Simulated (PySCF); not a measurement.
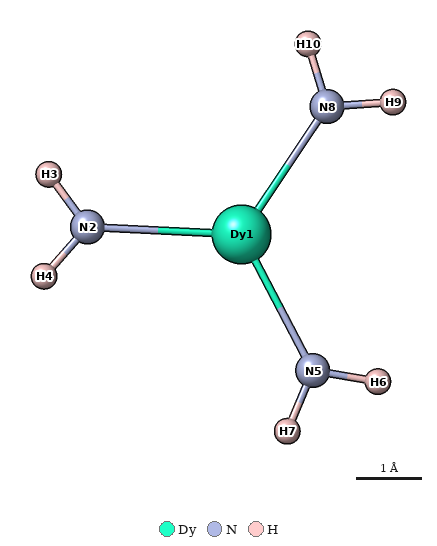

**Figure 1.** The structure as given in the input (ball-and-stick view, seen on its broad side; atoms are numbered from 1 in the order of the input). Sticks mark near contacts. Bond lengths as drawn: Dy–N 2.39 to 2.40 Å and H–N 1.02 Å.

# Two runs on DyN3H6

System: DyN3H6, charge −1.
Method of run A: RKS PBE0, Dy lcecp-0-SVP with ECP56, N def2-SVP, H def2-SVP; non-relativistic Hamiltonian with a scalar-relativistic core potential; density fitting (PySCF 2.14.0).

Text and figures count atoms from 1; the logs count them from 0 in places.

### The input, run A
```python
mol = gto.M(atom='''
Dy     0.00342    -0.00026     0.00350
N      2.38879    -0.00409    -0.22661
H      3.02860    -0.80164    -0.29318
H      3.01820     0.80305    -0.27018
N     -1.21188     2.06418     0.00450
H     -2.22950     2.17892     0.03553
H     -0.87121     3.02738    -0.07052
N     -1.20726    -2.05786     0.19011
H     -2.21957    -2.17440     0.29489
H     -0.86169    -3.02244     0.17835''',
    basis={'Dy': 'lcecp-0-SVP', 'N': 'def2-SVP', 'H': 'def2-SVP'},
    ecp={'Dy': 'lcecp-0-SVP'},
    charge=-1, spin=0)
mf = dft.RKS(mol, xc='PBE0')
mf.grids.atom_grid = (50, 194)  # f atoms: at least (60, 302), unpruned
mf = mf.density_fit()  # Dy AutoAux, N def2-universal-JKFIT, H def2-universal-JKFIT
mf.conv_tol = 1e-08; mf.max_cycle = 55
mf.kernel(dm0)
```

The script is an equivalent of the set-up of the self-consistent field. The run itself was carried out by a driver, which started from the orbitals of the step before it where there was one and computed the further properties.

Command:
```bash
OMP_NUM_THREADS=2 python <driver script>
```

Hardware: 2 threads of Arm Neoverse V1, 24 GiB of memory available, shared host.

### Output (run A)
```
init E= -207.852809776196
  HOMO = 0.0780245627050731  LUMO = 0.0882148595698605  gap/eV = 0.27729
cycle= 1 E= -195.312541977413  delta_E= 12.5  |g|= 3.04  |ddm|= 4.64
  HOMO = -0.14433768764091  LUMO = -0.0175633864929328  gap/eV = 3.44970
cycle= 2 E= -194.272206906199  delta_E= 1.04  |g|= 4.24  |ddm|= 5.62
  HOMO = -0.0544229988560367  LUMO = 0.118546339540735  gap/eV = 4.70674
cycle= 3 E= -198.357454925331  delta_E= -4.09  |g|= 0.698  |ddm|= 3.09
  HOMO = -0.0293266422226645  LUMO = 0.115566031511651  gap/eV = 3.94273
cycle= 4 E= -198.512569959248  delta_E= -0.155  |g|= 0.173  |ddm|= 0.915
  HOMO = -0.0197777127711256  LUMO = 0.12159549391402  gap/eV = 3.84696
cycle= 5 E= -198.52005566795  delta_E= -0.00749  |g|= 0.0247  |ddm|= 0.202
  HOMO = -0.0250006568326532  LUMO = 0.119326897999072  gap/eV = 3.92735
cycle= 6 E= -198.520226332496  delta_E= -0.000171  |g|= 0.00777  |ddm|= 0.0424
  HOMO = -0.0251671026118883  LUMO = 0.119271678982246  gap/eV = 3.93038
cycle= 7 E= -198.520235049366  delta_E= -8.72e-06  |g|= 0.0053  |ddm|= 0.011
  HOMO = -0.025349574110659  LUMO = 0.119238680416441  gap/eV = 3.93445
cycle= 8 E= -198.520241961535  delta_E= -6.91e-06  |g|= 0.000759  |ddm|= 0.0051
  HOMO = -0.0254164373853707  LUMO = 0.119215858709502  gap/eV = 3.93565
cycle= 9 E= -198.520242116912  delta_E= -1.55e-07  |g|= 4.94e-05  |ddm|= 0.00092
  HOMO = -0.0254166667499734  LUMO = 0.119216658535059  gap/eV = 3.93567
cycle= 10 E= -198.520242117697  delta_E= -7.85e-10  |g|= 8.86e-06  |ddm|= 8.14e-05
  HOMO = -0.0254171677818893  LUMO = 0.119216514598525  gap/eV = 3.93568
Extra cycle  E= -198.520242117696  delta_E= 1.08e-12  |g|= 1.02e-05  |ddm|= 2.19e-05
converged SCF energy = -198.520242117696
```

For run B the input was changed thus:
```diff
-Dy     0.00342    -0.00026     0.00350
-N      2.38879    -0.00409    -0.22661
-H      3.02860    -0.80164    -0.29318
-H      3.01820     0.80305    -0.27018
-N     -1.21188     2.06418     0.00450
-H     -2.22950     2.17892     0.03553
-H     -0.87121     3.02738    -0.07052
-N     -1.20726    -2.05786     0.19011
-H     -2.21957    -2.17440     0.29489
-H     -0.86169    -3.02244     0.17835''',
+Dy     0.00000     0.00000     0.00000
+N      2.40070     0.00000     0.00000
+H      2.99070     0.00000     0.83000
+H      2.99070     0.00000    -0.83000
+N     -1.20040     2.07910     0.00000
+H     -1.49540     2.59010     0.83000
+H     -1.49540     2.59010    -0.83000
+N     -1.20040    -2.07910     0.00000
+H     -1.49540    -2.59010     0.83000
+H     -1.49540    -2.59010    -0.83000''',
```

Predict how the results change.

With the same method and basis, run B lies 11.4 kcal/mol higher. The HOMO goes from −0.69 to −0.20 eV. The LUMO goes from 3.24 to 3.08 eV. The SCF takes 9 iterations against 10. On the same kind of shared host run B took about 1.5 times as long.

### Output (run B)
```
init E= -207.873653160603
  HOMO = 0.081729678504817  LUMO = 0.146142393428557  gap/eV = 1.75276
cycle= 1 E= -195.763917650744  delta_E= 12.1  |g|= 2.86  |ddm|= 4.75
  HOMO = -0.306246614105567  LUMO = -0.00660897715892442  gap/eV = 8.15356
cycle= 2 E= -194.480663146075  delta_E= 1.28  |g|= 4.15  |ddm|=  5.6
  HOMO = -0.06978852021577  LUMO = 0.109970853830186  gap/eV = 4.89150
cycle= 3 E= -198.356800173328  delta_E= -3.88  |g|= 0.699  |ddm|= 2.91
  HOMO = -0.0177959445422413  LUMO = 0.107690875724966  gap/eV = 3.41467
cycle= 4 E= -198.495237710426  delta_E= -0.138  |g|= 0.166  |ddm|= 0.763
  HOMO = -0.0050684097305318  LUMO = 0.114729959592019  gap/eV = 3.25988
cycle= 5 E= -198.501891360983  delta_E= -0.00665  |g|= 0.024  |ddm|= 0.179
  HOMO = -0.0074034863594914  LUMO = 0.113322780224784  gap/eV = 3.28513
cycle= 6 E= -198.502060707162  delta_E= -0.000169  |g|= 0.00249  |ddm|= 0.0326
  HOMO = -0.00722659006099313  LUMO = 0.113380377875645  gap/eV = 3.28188
cycle= 7 E= -198.502062927565  delta_E= -2.22e-06  |g|= 0.000174  |ddm|= 0.00424
  HOMO = -0.00724802334939234  LUMO = 0.113369675496186  gap/eV = 3.28217
cycle= 8 E= -198.502062935027  delta_E= -7.46e-09  |g|= 0.000172  |ddm|= 0.000493
  HOMO = -0.00724945718156533  LUMO = 0.113369248069679  gap/eV = 3.28220
cycle= 9 E= -198.502062942161  delta_E= -7.13e-09  |g|= 1.94e-05  |ddm|= 0.00017
  HOMO = -0.00725281364470476  LUMO = 0.113369321745948  gap/eV = 3.28230
Extra cycle  E= -198.502062942065  delta_E= 9.66e-11  |g|= 3.1e-05  |ddm|= 5.78e-05
converged SCF energy = -198.502062942065
```

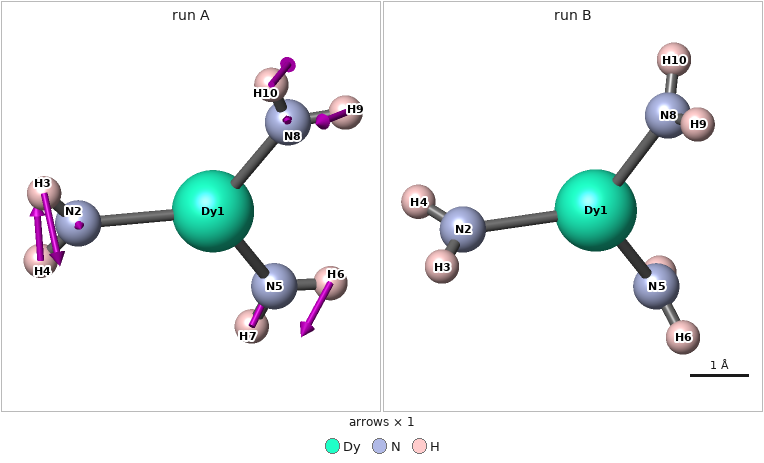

**Figure 2.** The two input geometries at one scale (ball-and-stick view, seen at a tilt). The pink arrows on the first give the shifts of the atoms after the best rigid fit, at true length. The atom that moves furthest after the best rigid fit is H3 (1.32 Å). By element the largest moves are H 1.32 Å, N 0.16 Å, Dy 0.03 Å. Among the contacts that change: N2–H3 1.025 → 1.018 Å, Dy1–N8 2.395 → 2.401 Å, Dy1–N2 2.396 → 2.401 Å.

### The two runs side by side

```csv
quantity,run A,run B
outcome,converged,converged
total energy (hartree),−198.520242,−198.502063
HOMO (eV),−0.69,−0.20
LUMO (eV),3.24,3.08
SCF iterations,10,9
basis functions,103,103
wall time (shared host),2.3 s,3.4 s
```
